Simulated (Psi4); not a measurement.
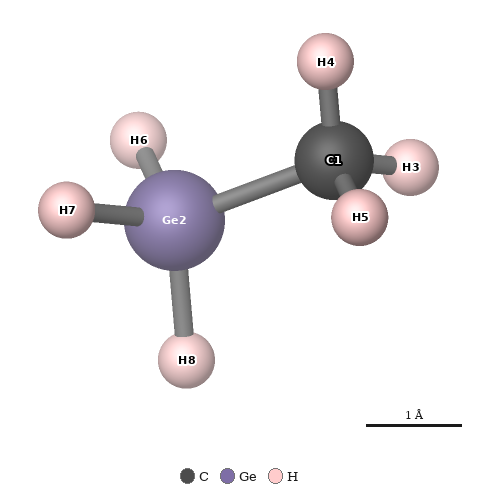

Figure 1. The structure (ball-and-stick view, seen at a tilt; atoms are numbered from 1 in the order of the input). Sticks mark near contacts.

CH6Ge: single-point calculation (part 1 of 2)

CH6Ge, SMILES [CH3][GeH3], computed with CCSD(T)/def2-SVPD, RHF (Psi4 1.11).

The geometry comes from this level: PBE0-D4/def2-TZVP.

### What the program printed
```
Psi4 1.11 release

   => Loading Basis Set <=

    Name: DEF2-SVPD
    Role: ORBITAL
    Keyword: BASIS

         ---------------------------------------------------------
                                   SCF
                              RHF Reference
                        1 Threads,   1525 MiB Core
         ---------------------------------------------------------

  ==> Geometry <==

    Molecular point group: c1
    Full point group: C1

    Geometry (in Angstrom), charge = 0, multiplicity = 1:

       Center              X                  Y                   Z               Mass
    ------------   -----------------  -----------------  -----------------  -----------------
         C           -0.510136725844     0.312394205967    -1.525959522651    12.000000000000
         GE           0.097663274156    -0.059805794033     0.292140477349    73.921177761000
         H           -1.579336725844     0.526294205967    -1.531059522651     1.007825032230
         H            0.019563274156     1.174294205967    -1.932959522651     1.007825032230
         H           -0.323836725844    -0.547305794033    -2.170559522651     1.007825032230
         H           -0.168536725844     1.150294205967     1.205540477349     1.007825032230
         H            1.607863274156    -0.357505794033     0.303140477349     1.007825032230
         H           -0.644936725844    -1.279105794033     0.867540477349     1.007825032230

  Running in c1 symmetry.

  Rotational constants: A =      1.78301  B =      0.28701  C =      0.28701 [cm^-1]
  Rotational constants: A =  53453.15475  B =   8604.42618  C =   8604.37848 [MHz]
  Nuclear repulsion =  119.994906959666309

  Charge       = 0
  Multiplicity = 1
  Electrons    = 44
  Nalpha       = 22
  Nbeta        = 22

  ==> Algorithm <==

  SCF Algorithm Type is PK.
  DIIS enabled.
  MOM disabled.
  Fractional occupation disabled.
  Guess Type is SAD.
  Energy threshold   = 1.00e-09
  Density threshold  = 1.00e-08
  Integral threshold = 1.00e-12

  ==> Primary Basis <==

  Basis Set: DEF2-SVPD
    Blend: DEF2-SVPD
    Number of shells: 46
    Number of basis functions: 106
    Number of Cartesian functions: 112
    Spherical Harmonics?: true
    Max angular momentum: 2

  ==> Integral Setup <==

  Using in-core PK algorithm.
   Calculation information:
      Number of atoms:                   8
      Number of AO shells:              46
      Number of primitives:             82
      Number of atomic orbitals:       112
      Number of basis functions:       106

      Integral cutoff                 1.00e-12
      Number of threads:                 1

  Performing in-core PK
  Using 32165912 doubles for integral storage.
  We computed 580587 shell quartets total.
  Whereas there are 584821 unique shell quartets.

  ==> DiskJK: Disk-Based J/K Matrices <==

    J tasked:                  Yes
    K tasked:                  Yes
    wK tasked:                  No
    Memory [MiB]:             1144
    Schwarz Cutoff:          1E-12

  Minimum eigenvalue in the overlap matrix is 4.1031562998E-04.
  Reciprocal condition number of the overlap matrix is 4.9585819244E-05.
    Using symmetric orthogonalization.

  ==> Pre-Iterations <==

  SCF Guess: Superposition of Atomic Densities via on-the-fly atomic UHF (no occupation information).

   -------------------------
    Irrep   Nso     Nmo
   -------------------------
     A        106     106
   -------------------------
    Total     106     106
   -------------------------

  ==> Iterations <==

                        Total Energy        Delta E     RMS |[F,P]|

   @RHF iter SAD: -2112.18774812403080   -2.11219e+03   0.00000e+00
   @RHF iter   1: -2115.26298943116672   -3.07524e+00   2.03899e-02 DIIS/ADIIS
   @RHF iter   2: -2115.87764324774753   -6.14654e-01   1.72219e-02 DIIS/ADIIS
   @RHF iter   3: -2116.42584267592520   -5.48199e-01   9.16201e-04 DIIS/ADIIS
   @RHF iter   4: -2116.43015854888245   -4.31587e-03   1.86268e-04 DIIS/ADIIS
   @RHF iter   5: -2116.43049501329642   -3.36464e-04   4.92582e-05 DIIS
   @RHF iter   6: -2116.43052747909633   -3.24658e-05   1.48414e-05 DIIS
   @RHF iter   7: -2116.43053045939769   -2.98030e-06   3.29607e-06 DIIS
   @RHF iter   8: -2116.43053064305923   -1.83662e-07   6.59873e-07 DIIS
   @RHF iter   9: -2116.43053065031154   -7.25231e-09   1.06441e-07 DIIS
   @RHF iter  10: -2116.43053065052209   -2.10548e-10   1.40412e-08 DIIS
   @RHF iter  11: -2116.43053065052163    4.54747e-13   1.94548e-09 DIIS
  Energy and wave function converged.

  ==> Post-Iterations <==

    Orbital Energies [Eh]
    ---------------------

    Doubly Occupied:

       1A   -405.189788     2A    -52.115566     3A    -46.216965
       4A    -46.216965     5A    -46.216730     6A    -11.224598
       7A     -7.171181     8A     -5.149375     9A     -5.149375
      10A     -5.148910    11A     -1.623587    12A     -1.623586
      13A     -1.622907    14A     -1.619465    15A     -1.619464
      16A     -0.936913    17A     -0.703987    18A     -0.565250
      19A     -0.565214    20A     -0.456248    21A     -0.456235
      22A     -0.439643

    Virtual:

      23A      0.081180    24A      0.103151    25A      0.145307
      26A      0.145311    27A      0.166925    28A      0.185949
      29A      0.185955    30A      0.202570    31A      0.202574
      32A      0.240510    33A      0.240512    34A      0.261125
      35A      0.282776    36A      0.282779    37A      0.282989
      38A      0.314798    39A      0.363494    40A      0.363508
      41A      0.374879    42A      0.390049    43A      0.405617
      44A      0.419615    45A      0.419616    46A      0.427651
      47A      0.427652    48A      0.468937    49A      0.492106
      50A      0.494262    51A      0.494278    52A      0.516242
      53A      0.516255    54A      0.540638    55A      0.577307
      56A      0.588029    57A      0.590416    58A      0.590426
      59A      0.608326    60A      0.608336    61A      0.778645
      62A      0.778655    63A      0.826496    64A      0.886188
      65A      0.886197    66A      0.908438    67A      0.958264
      68A      0.958284    69A      1.092157    70A      1.092184
      71A      1.137626    72A      1.229987    73A      1.245012
      74A      1.245015    75A      1.307277    76A      1.360636
      77A      1.379116    78A      1.379152    79A      1.833179
      80A      1.833188    81A      1.860628    82A      1.938684
      83A      1.950136    84A      1.950143    85A      2.046699
      86A      2.125078    87A      2.125098    88A      2.191860
      89A      2.202017    90A      2.202103    91A      2.298040
      92A      2.326724    93A      2.326775    94A      2.384621
      95A      2.384646    96A      2.590364    97A      2.840879
      98A      2.840948    99A      3.037650   100A      3.037659
     101A      3.042284   102A      3.194001   103A      3.194057
     104A      3.204640   105A      3.429481   106A      3.429644

    Final Occupation by Irrep:
              A
    DOCC [    22 ]
    NA   [    22 ]
    NB   [    22 ]

  @RHF Final Energy: -2116.43053065052163

   => Energetics <=

    Nuclear Repulsion Energy =            119.9949069596663094
    One-Electron Energy =               -3188.7869681943752767
    Two-Electron Energy =                 952.3615305841872214
    Total Energy =                      -2116.4305306505216322

Computation Completed

Properties will be evaluated at   0.000000,   0.000000,   0.000000 [a0]

Properties computed using the SCF density matrix

 Multipole Moments:

 ------------------------------------------------------------------------------------
     Multipole            Electronic (a.u.)      Nuclear  (a.u.)        Total (a.u.)
 ------------------------------------------------------------------------------------

 L = 1.  Multiply by 2.5417464519 to convert [e a0] to [Debye]
 Dipole X            :          1.8518982           -1.9366215           -0.0847233
 Dipole Y            :         -1.1341161            1.1858883            0.0517722
 Dipole Z            :          5.5398595           -5.7931803           -0.2533208
 Magnitude           :                                                    0.2720842

 ------------------------------------------------------------------------------------

	total time  =          6 seconds =       0.10 minutes
 MINTS: Wrapper to libmints.

   Calculation information:
      Number of threads:                 1
      Number of atoms:                   8
      Number of AO shells:              46
      Number of SO shells:              46
      Number of primitives:             82
      Number of atomic orbitals:       112
      Number of basis functions:       106

      Number of irreps:                  1
      Integral cutoff                 1.00e-12
      Number of functions per irrep: [ 106 ]

 OEINTS: Overlap, kinetic, potential, dipole, and quadrupole integrals
         stored in file 35.

      Computing two-electron integrals...done
      Computed 15700933 non-zero two-electron integrals.
        Stored in file 33.

	Wfn Parameters:
	--------------------
	Wavefunction         = CCSD_T
	Number of irreps     = 1
	Number of MOs        = 106
	Number of active MOs = 96
	AO-Basis             = NONE
	Semicanonical        = false
	Reference            = RHF
	Print Level          = 1

	IRREP	# MOs	# FZDC	# DOCC	# SOCC	# VIRT	# FZVR
	-----	-----	------	------	------	------	------
	 A	   106	    10	    12	    0	    84	    0
	Transforming integrals...
	IWL integrals will be deleted.
	(OO|OO)...
	Presorting SO-basis two-electron integrals.
	Sorting File: SO Ints (nn|nn) nbuckets = 1
	Constructing frozen core operators
	Starting first half-transformation.
	Sorting half-transformed integrals.
	First half integral transformation complete.
	Starting second half-transformation.
	Two-electron integral transformation complete.
	(OO|OV)...
	Starting second half-transformation.
	Two-electron integral transformation complete.
	(OO|VV)...
	Starting second half-transformation.
	Two-electron integral transformation complete.
	(OV|OO)...
	Starting first half-transformation.
	Sorting half-transformed integrals.
	First half integral transformation complete.
	Starting second half-transformation.
	Two-electron integral transformation complete.
	(OV|OV)...
	Starting second half-transformation.
	Two-electron integral transformation complete.
	(OV|VV)...
	Starting second half-transformation.
	Two-electron integral transformation complete.
	(VV|OO)...
	Starting first half-transformation.
	Sorting half-transformed integrals.
	First half integral transformation complete.
	Starting second half-transformation.
	Two-electron integral transformation complete.
	(VV|OV)...
	Starting second half-transformation.
	Two-electron integral transformation complete.
	(VV|VV)...
	Starting second half-transformation.
	Two-electron integral transformation complete.
	Frozen core energy     =  -2083.19027655011041

	Size of irrep 0 of <ab|cd> integrals:     49.787 (MW) /    398.297 (MB)
	Total:                                    49.787 (MW) /    398.297 (MB)

	Size of irrep 0 of <ia|bc> integrals:      7.112 (MW) /     56.900 (MB)
	Total:                                     7.112 (MW) /     56.900 (MB)
```

Time and hardware: the Psi4 run behind this (8 atoms in its input) took 98 s on one thread of Intel Xeon Platinum 8375C (Ice Lake). The host was shared with other jobs, which can slow a run.
